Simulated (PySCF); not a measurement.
# RuO4: NMR shieldings

Aim: compute the NMR shieldings of RuO4 (`[O]=[Ru](=[O])(=[O])=[O]`).

Computed with PySCF 2.14.0 and routines of our own; the level stands in each step. Atoms count from 0.

4 further runs of the same task are left out: 4 for a known fault of the program.

## 1. The system as given

5 atoms, charge 0, multiplicity 1; geometry from: GFN2-xTB.

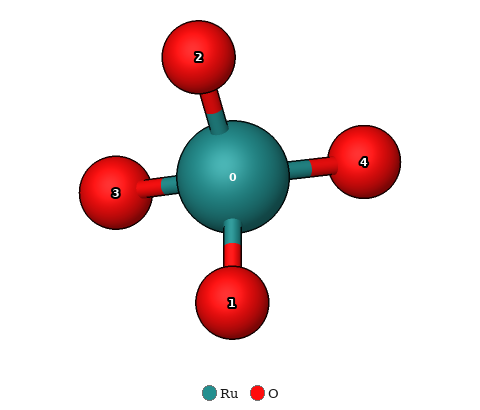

The starting geometry (ruthenium teal, oxygen red); sticks join atoms by distance alone.

## 2. Geometry optimisation at PBE0-D3(BJ)/def2-SVP

What the job is given:

```
{"job": {"xc": "PBE0", "basis": "def2-SVP", "d3": "d3bj", "grid": 1, "maxiter": 30, "shake": 0.03, "kind": "geom"}, "charge": 0, "multiplicity": 1}
Ru     0.061270    -0.076580     0.012710
O     -0.007080    -0.030550     1.597480
O      1.448130     0.002740    -0.570080
O     -0.663410     1.319670    -0.526630
O     -0.764070    -1.325760    -0.575600
```

Command:

```console
OMP_NUM_THREADS=1 python heavy_run.py task.json out
```

This one command runs all jobs of the session in turn.

The program printed:

```text
step   0  E = -395.07701424  max force = 0.249231
step   1  E = -395.12673371  max force = 0.015036
step   2  E = -395.12744030  max force = 0.004896
step   3  E = -395.12747265  max force = 0.001044
step   4  E = -395.12747461  max force = 0.000268
optimisation converged
```

It took 17 s on 1 thread of Arm Neoverse V1, shared host; peak memory 0.34 GiB.

Step by step:

```tsv
step	energy from step 0 (eV)	largest force component (eV/Å)
0	0.0000	12.8160
1	-1.3529	0.7732
2	-1.3722	0.2518
3	-1.3730	0.0537
4	-1.3731	0.0138
```

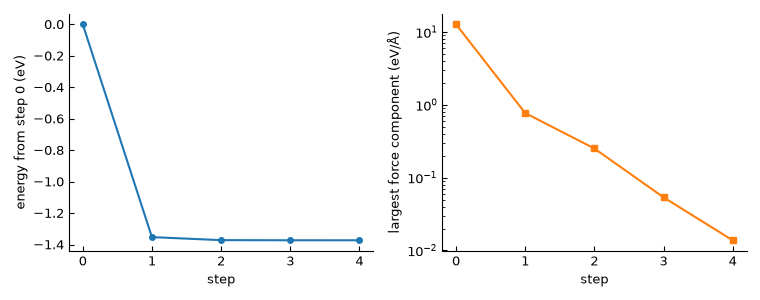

Energy and largest force along the relaxation.

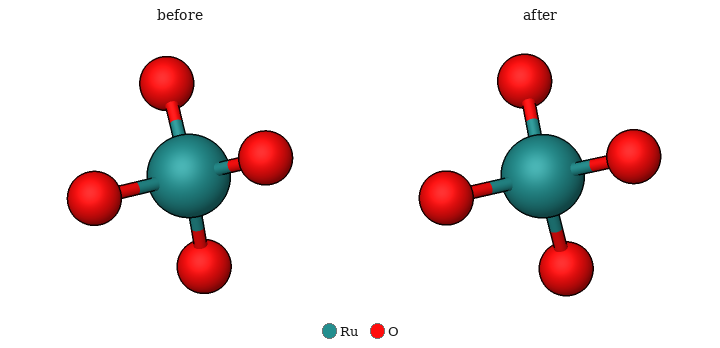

The geometry before (left) and after (right).

Close pairs (by a distance rule), those that changed most:

```tsv
bond	before (Å)	after (Å)	change (Å)
Ru0–O2	1.506	1.663	+0.157
Ru0–O1	1.587	1.664	+0.077
Ru0–O4	1.609	1.664	+0.055
Ru0–O3	1.663	1.664	+0.001
```

The next job starts from the end point, and lists it.

```tsv
at the end point	value
point group (found at 0.08 Å tolerance)	Td
rotational constants (GHz, main isotopes)	4.282, 4.282, 4.278
dipole moment (D)	0.00
```

## 3. NMR shieldings: PBE/pcSseg-1 Ru:us-x2c-TZVPall-2c, spin–orbit

What the job is given:

```
{"job": {"xc": "PBE", "basis": {"default": "pcSseg-1", "Ru": "us-x2c-TZVPall-2c"}, "rel": "so", "kind": "hnmr"}, "charge": 0, "multiplicity": 1}
Ru     0.014467    -0.022072    -0.012227
O      0.026372    -0.046379     1.651133
O      1.579074    -0.038132    -0.576621
O     -0.751954     1.356568    -0.542472
O     -0.793118    -1.360464    -0.581934
```

Level: PBE/pcSseg-1 Ru:us-x2c-TZVPall-2c GIAO NMR shielding, X2C with spin-orbit coupling, screened-nuclear two-electron part, Gaussian nuclei, gas phase.

The program printed:

```text
spin-free SCF
coarse grid: 28808 points
cycle   1  E = -4826.0572304930  dE =  4.904e+00  |g| = 4.857e+00  |ddm| = 4.338e+00
cycle   2  E = -4797.1327596217  dE =  2.892e+01  |g| = 1.599e+01  |ddm| = 1.596e+01
cycle   3  E = -4820.4072865220  dE = -2.327e+01  |g| = 8.021e+00  |ddm| = 1.266e+01
cycle   4  E = -4818.8979799836  dE =  1.509e+00  |g| = 6.656e+00  |ddm| = 4.138e+00
cycle   5  E = -4827.4878794243  dE = -8.590e+00  |g| = 4.343e+00  |ddm| = 3.956e+00
cycle   6  E = -4830.0891254474  dE = -2.601e+00  |g| = 2.074e+00  |ddm| = 2.177e+00
cycle   7  E = -4826.7178702850  dE =  3.371e+00  |g| = 4.322e+00  |ddm| = 2.496e+00
cycle   8  E = -4830.7170747545  dE = -3.999e+00  |g| = 1.007e+00  |ddm| = 1.814e+00
cycle   9  E = -4830.3859208227  dE =  3.312e-01  |g| = 1.685e+00  |ddm| = 7.941e-01
cycle  10  E = -4830.8203896424  dE = -4.345e-01  |g| = 5.990e-01  |ddm| = 8.602e-01
cycle  11  E = -4830.8769260252  dE = -5.654e-02  |g| = 1.404e-01  |ddm| = 2.308e-01
cycle  12  E = -4830.8784053318  dE = -1.479e-03  |g| = 1.160e-01  |ddm| = 1.273e-01
cycle  13  E = -4830.8809253346  dE = -2.520e-03  |g| = 1.653e-02  |ddm| = 5.428e-02
cycle  14  E = -4830.8809823074  dE = -5.697e-05  |g| = 3.506e-03  |ddm| = 1.008e-02
cycle  15  E = -4830.8809840839  dE = -1.777e-06  |g| = 1.012e-03  |ddm| = 1.706e-03
final grid: 59056 points
cycle  16  E = -4830.8804261000  dE =  9.561e-06  |g| = 7.092e-03  |ddm| = 4.064e-03
cycle  17  E = -4830.8799284761  dE =  4.976e-04  |g| = 5.076e-02  |ddm| = 2.883e-02
cycle  18  E = -4830.8804358353  dE = -5.074e-04  |g| = 9.438e-04  |ddm| = 2.537e-02
cycle  19  E = -4830.8804359444  dE = -1.091e-07  |g| = 3.495e-04  |ddm| = 4.313e-04
cycle  20  E = -4830.8804359601  dE = -1.565e-08  |g| = 7.431e-05  |ddm| = 1.406e-04
cycle  21  E = -4830.8804359569  dE =  3.154e-09  |g| = 1.449e-04  |ddm| = 1.003e-04
cycle  22  E = -4830.8804359611  dE = -4.110e-09  |g| = 5.177e-06  |ddm| = 7.310e-05
converged SCF energy = -4830.8804359611
two-component SCF
cycle   1  E = -4830.5885871354  dE = -4.831e+03  |FDS-SDF| = 2.638e+01
cycle   2  E = -4831.2389242010  dE = -6.503e-01  |FDS-SDF| = 3.332e-02
cycle   3  E = -4831.2389133553  dE =  1.085e-05  |FDS-SDF| = 1.235e-02
cycle   4  E = -4831.2387276239  dE =  1.857e-04  |FDS-SDF| = 3.840e-02
cycle   5  E = -4831.2389235558  dE = -1.959e-04  |FDS-SDF| = 4.504e-03
cycle   6  E = -4831.2389261446  dE = -2.589e-06  |FDS-SDF| = 1.678e-03
cycle   7  E = -4831.2389266880  dE = -5.435e-07  |FDS-SDF| = 2.361e-04
cycle   8  E = -4831.2389266978  dE = -9.786e-09  |FDS-SDF| = 4.172e-05
converged, E = -4831.2389266978

Field gradients (au) and densities at the nuclei (bohr^-3)
atom        Vxx        Vyy        Vzz        centre      nuclear mean
  0 Ru    -0.0041    -0.0050     0.0091      99424.222      99108.790
  1 O     -0.2634    -0.2642     0.5276        283.157        283.157
  2 O     -0.2634    -0.2645     0.5279        283.158        283.157
  3 O     -0.2628    -0.2654     0.5282        283.157        283.157
  4 O     -0.2630    -0.2646     0.5276        283.157        283.157
without picture change
  0 Ru                           0.0097                    183406.068

Core orbital energies (eV)
atom   shell        mean    spread
  0 Ru 1s       -21908.825   0.000
  0 Ru 2s        -3156.873   0.000
  0 Ru 3s         -561.936   0.000
  0 Ru 4s          -83.297   0.000
  0 Ru 2p1/2     -2917.044   0.000
  0 Ru 2p3/2     -2787.044   0.000
  0 Ru 3p1/2      -469.089   0.000
  0 Ru 3p3/2      -446.943   0.000
  0 Ru 4p1/2       -55.743   0.000
  0 Ru 4p3/2       -52.377   0.001
  0 Ru 3d3/2      -282.694   0.000
  0 Ru 3d5/2      -278.480   0.002

vertical triplet (scalar unrestricted SCF): 2.870 eV

Shielding tensors (ppm)
atom      isotropic    diamagn.    paramagn.     s11        s22        s33       span
  0 Ru    -1457.82     4005.85    -5463.66   -1460.93   -1457.63   -1454.88       6.05
  1 O      -657.19      397.50    -1054.68    -907.97    -532.39    -531.20     376.76
  2 O      -656.55      397.46    -1054.01    -907.89    -531.04    -530.73     377.15
  3 O      -657.78      397.50    -1055.27    -908.69    -533.15    -531.49     377.20
  4 O      -657.36      397.47    -1054.83    -908.23    -532.61    -531.24     376.99
```

Wall time 35 s (1 thread of Arm Neoverse V1, shared host); peak memory 0.83 GiB.

From this job:

```tsv
quantity	value
energy from spin-orbit coupling	-0.3585 Eh
```

## 4. NMR shieldings: PBE/pcSseg-1 Ru:us-x2c-TZVPall-2c, spin-free

What the job is given:

```
{"job": {"xc": "PBE", "basis": {"default": "pcSseg-1", "Ru": "us-x2c-TZVPall-2c"}, "rel": "sf", "kind": "hnmr"}, "charge": 0, "multiplicity": 1}
Ru     0.014467    -0.022072    -0.012227
O      0.026372    -0.046379     1.651133
O      1.579074    -0.038132    -0.576621
O     -0.751954     1.356568    -0.542472
O     -0.793118    -1.360464    -0.581934
```

With the program's defaults for keys left out, this is: PBE/pcSseg-1 Ru:us-x2c-TZVPall-2c GIAO NMR shielding, spin-free X2C, Gaussian nuclei, gas phase.

The program printed:

```text
spin-free SCF
coarse grid: 28808 points
cycle   1  E = -4826.0572304930  dE =  4.904e+00  |g| = 4.857e+00  |ddm| = 4.338e+00
cycle   2  E = -4797.1327596217  dE =  2.892e+01  |g| = 1.599e+01  |ddm| = 1.596e+01
cycle   3  E = -4820.4072865220  dE = -2.327e+01  |g| = 8.021e+00  |ddm| = 1.266e+01
cycle   4  E = -4818.8979799836  dE =  1.509e+00  |g| = 6.656e+00  |ddm| = 4.138e+00
cycle   5  E = -4827.4878794243  dE = -8.590e+00  |g| = 4.343e+00  |ddm| = 3.956e+00
cycle   6  E = -4830.0891254474  dE = -2.601e+00  |g| = 2.074e+00  |ddm| = 2.177e+00
cycle   7  E = -4826.7178702850  dE =  3.371e+00  |g| = 4.322e+00  |ddm| = 2.496e+00
cycle   8  E = -4830.7170747545  dE = -3.999e+00  |g| = 1.007e+00  |ddm| = 1.814e+00
cycle   9  E = -4830.3859208227  dE =  3.312e-01  |g| = 1.685e+00  |ddm| = 7.941e-01
cycle  10  E = -4830.8203896424  dE = -4.345e-01  |g| = 5.990e-01  |ddm| = 8.602e-01
cycle  11  E = -4830.8769260252  dE = -5.654e-02  |g| = 1.404e-01  |ddm| = 2.308e-01
cycle  12  E = -4830.8784053318  dE = -1.479e-03  |g| = 1.160e-01  |ddm| = 1.273e-01
cycle  13  E = -4830.8809253346  dE = -2.520e-03  |g| = 1.653e-02  |ddm| = 5.428e-02
cycle  14  E = -4830.8809823074  dE = -5.697e-05  |g| = 3.506e-03  |ddm| = 1.008e-02
cycle  15  E = -4830.8809840839  dE = -1.777e-06  |g| = 1.012e-03  |ddm| = 1.706e-03
final grid: 59056 points
cycle  16  E = -4830.8804261000  dE =  9.561e-06  |g| = 7.092e-03  |ddm| = 4.064e-03
cycle  17  E = -4830.8799284761  dE =  4.976e-04  |g| = 5.076e-02  |ddm| = 2.883e-02
cycle  18  E = -4830.8804358353  dE = -5.074e-04  |g| = 9.438e-04  |ddm| = 2.537e-02
cycle  19  E = -4830.8804359444  dE = -1.091e-07  |g| = 3.495e-04  |ddm| = 4.313e-04
cycle  20  E = -4830.8804359601  dE = -1.565e-08  |g| = 7.431e-05  |ddm| = 1.406e-04
cycle  21  E = -4830.8804359569  dE =  3.154e-09  |g| = 1.449e-04  |ddm| = 1.003e-04
cycle  22  E = -4830.8804359611  dE = -4.110e-09  |g| = 5.177e-06  |ddm| = 7.310e-05
converged SCF energy = -4830.8804359611
check of the scalar solution
cycle   1  E = -4830.8804359611  dE = -4.831e+03  |FDS-SDF| = 3.171e+00
cycle   2  E = -4830.8810871711  dE = -6.512e-04  |FDS-SDF| = 2.668e-03
cycle   3  E = -4830.8810871585  dE =  1.259e-08  |FDS-SDF| = 2.934e-04
cycle   4  E = -4830.8810867263  dE =  4.322e-07  |FDS-SDF| = 1.632e-03
cycle   5  E = -4830.8810871603  dE = -4.340e-07  |FDS-SDF| = 2.544e-04
cycle   6  E = -4830.8810871718  dE = -1.156e-08  |FDS-SDF| = 1.643e-05
converged, E = -4830.8810871718

Field gradients (au) and densities at the nuclei (bohr^-3)
atom        Vxx        Vyy        Vzz        centre      nuclear mean
  0 Ru    -0.0041    -0.0050     0.0091      99389.071      99073.642
  1 O     -0.2627    -0.2635     0.5263        283.157        283.157
  2 O     -0.2627    -0.2638     0.5266        283.158        283.157
  3 O     -0.2621    -0.2648     0.5269        283.157        283.157
  4 O     -0.2623    -0.2640     0.5262        283.157        283.157
without picture change
  0 Ru                           0.0097                    183410.039

Core orbital energies (eV)
atom   shell        mean    spread
  0 Ru 1s       -21909.589   0.000
  0 Ru 2s        -3157.014   0.000
  0 Ru 3s         -561.968   0.000
  0 Ru 4s          -83.304   0.000
  0 Ru 2p        -2829.209   0.000
  0 Ru 3p         -454.132   0.000
  0 Ru 4p          -53.467   0.002
  0 Ru 3d         -280.179   0.004

Shielding tensors (ppm)
atom      isotropic    diamagn.    paramagn.     s11        s22        s33       span
  0 Ru    -1968.48     4287.52    -6256.00   -1971.48   -1968.33   -1965.65       5.82
  1 O      -664.70      397.45    -1062.15    -934.61    -530.34    -529.14     405.46
  2 O      -664.07      397.41    -1061.48    -934.51    -528.99    -528.70     405.81
  3 O      -665.29      397.45    -1062.74    -935.35    -531.10    -529.44     405.91
  4 O      -664.87      397.42    -1062.29    -934.88    -530.56    -529.19     405.69
```

Run time: 11 s. Hardware: 1 thread of Arm Neoverse V1, shared host; peak memory 0.83 GiB.

## 5. Shieldings side by side

```tsv
run	Ru0	O3	O2	O4	O1	time
step 3, PBE/pcSseg-1 Ru:us-x2c-TZVPall-2c, spin–orbit	-1457.8	-657.8	-656.6	-657.4	-657.2	35 s
step 4, PBE/pcSseg-1 Ru:us-x2c-TZVPall-2c, spin-free	-1968.5	-665.3	-664.1	-664.9	-664.7	11 s
```

## 6. Results

| quantity | value |
| --- | --- |
| point group | Td |
| rotational constants (main isotopes) | 4.28, 4.28, 4.28 GHz |
| energy from spin-orbit coupling (step 3, PBE/pcSseg-1 Ru:us-x2c-TZVPall-2c, spin–orbit) | -0.3585 Eh |
| shieldings (step 3, PBE/pcSseg-1 Ru:us-x2c-TZVPall-2c, spin–orbit) | Ru0 -1457.8, O1 -657.2, O2 -656.6, O3 -657.8, O4 -657.4 ppm |
| shieldings (step 4, PBE/pcSseg-1 Ru:us-x2c-TZVPall-2c, spin-free) | Ru0 -1968.5, O1 -664.7, O2 -664.1, O3 -665.3, O4 -664.9 ppm |

In words: The start was shaken at random, so part of the energy gained undoes that. The optimisation took 4 steps and gained 1.373 eV; among the close pairs (by a distance rule), Ru0–O2 changed most, from 1.506 to 1.663 Å. No frequency check was run at this level, so the end point may be a saddle. A contracted two-component basis is stiff near heavy nuclei, so the absolute shieldings of the heavy atoms from it are rough. Ru0 moves most between the runs, by 511 ppm; the labels say what changes from run to run.
